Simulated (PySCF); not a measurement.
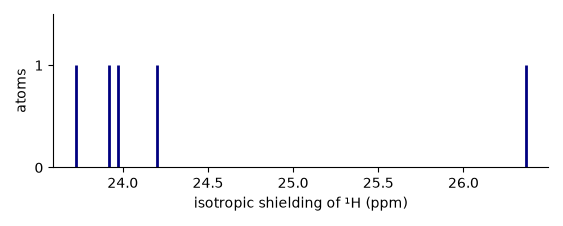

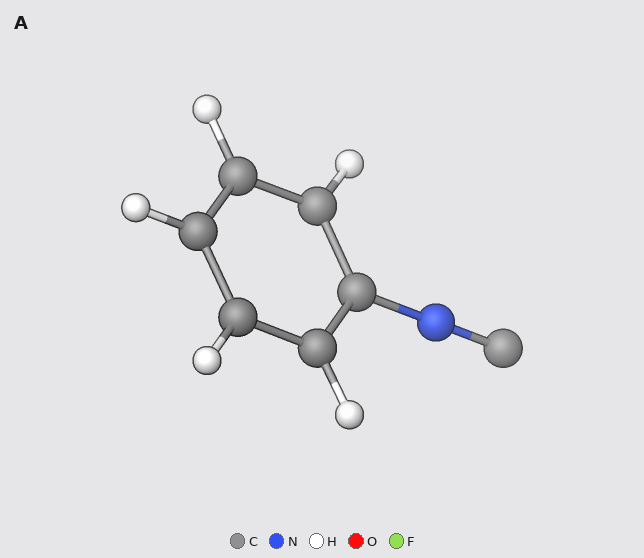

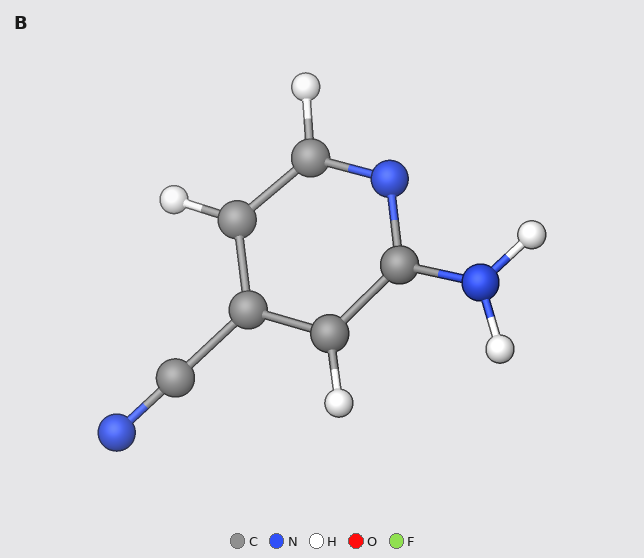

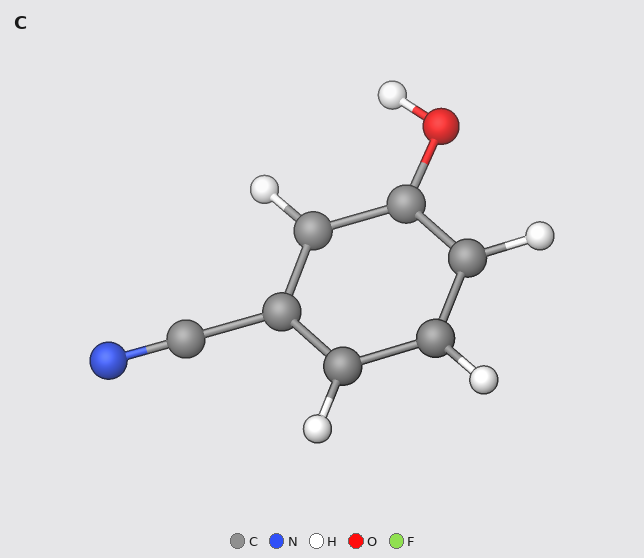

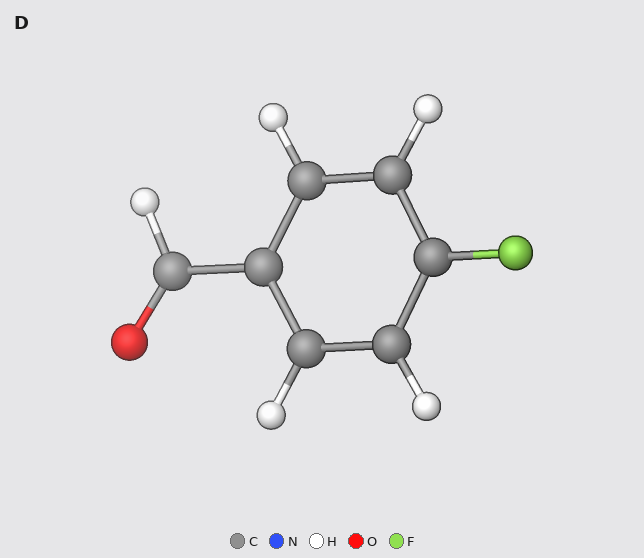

The sticks are computed shieldings of one of the molecules, for one fixed geometry (PBE0-D3(BJ)/def2-TZVP) with near-equal lines merged to their mean. Low shielding means a high chemical shift. Method: GIAO ωB97X-D/pcSseg-2 NMR shielding, non-relativistic, IEF-PCM chloroform (PySCF 2.14.0).

### Which molecule gives this pattern?

C, `N#Cc1cccc(O)c1`. Its 5 H atoms give lines at 23.72, 23.92, 23.97, 24.20, 26.37 ppm.

Time and hardware: 4 timed runs behind this (wB97X-D/pcSseg-2 NMR shielding; inputs of 13 to 14 atoms) needed 39 to 64 s of wall time each, on 2 threads of various AMD EPYC and Intel Xeon processors. The hosts were shared with other jobs.
